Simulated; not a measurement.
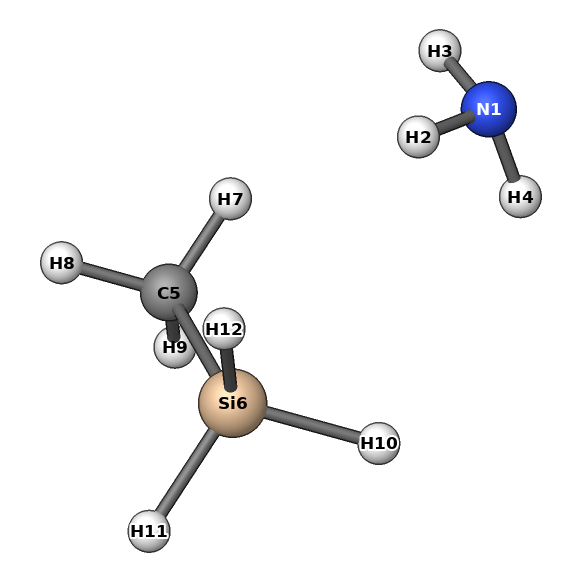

The questions are on Mulliken charges. The computed structure is the end point of a PBE0-D4/def2-TZVP optimisation. Properties computed with RKS PBE0-D4/def2-TZVP.

Which atom carries the highest charge (most positive or least negative)?

Answer. H2, H4 (0.24 e).

And the lowest?

Answer. N1 (−0.68 e).

List the Mulliken charges.

```json
{"atom": "N1", "value (e)": "−0.68"}
{"atom": "H2", "value (e)": "0.24"}
{"atom": "H3", "value (e)": "0.23"}
{"atom": "H4", "value (e)": "0.24"}
{"atom": "C5", "value (e)": "−0.47"}
{"atom": "Si6", "value (e)": "0.11"}
{"atom": "H7", "value (e)": "0.12"}
{"atom": "H8", "value (e)": "0.14"}
{"atom": "H9", "value (e)": "0.14"}
{"atom": "H10", "value (e)": "−0.03"}
{"atom": "H11", "value (e)": "−0.03"}
{"atom": "H12", "value (e)": "−0.03"}
```

Mulliken values depend strongly on the basis set and can even reverse the polarity of a bond.

The PBE0-D4/def2-TZVP vibrational analysis behind this (12 atoms in its input) needed 73 s on 4 threads of Intel Xeon Platinum 8259CL. The command was `dft run in.yaml --threads 4 --pin off --events-out ev --progress --plain --max-ram 9574MiB`. The host was shared, and the program was a development build.
